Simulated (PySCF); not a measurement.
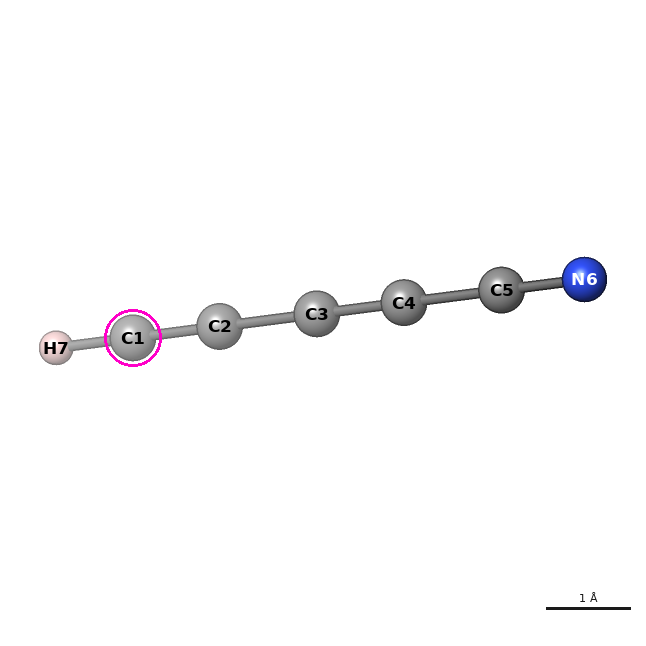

Orthographic view. Depth is shown by fading: the farther an atom, the more it takes the colour of the background. The geometry was computed by an optimisation with PBE0-D3(BJ)/def2-SVP. No frequency run is at hand to confirm it as a minimum.

Question: Which atoms are bonded to the circled atom?

Answer: The circled atom is C1; it is bonded to C2, H7.

Question: Which two atoms are farthest apart in space?

Answer: N6 and H7, 7.41 Å.

Question: Which atom is farthest from the viewer?

Answer: H7, 1.8 Å behind the mean position.

Question: Which atom is nearest the viewer?

Answer: N6, 1.9 Å in front of the mean position.

The PBE0-D3(BJ)/def2-SVP geometry optimisation behind this (7 atoms in its input) needed 15 s of wall time on one thread of Arm Neoverse V2, with a peak memory of 0.36 GiB. The host was shared, so the time is rough.
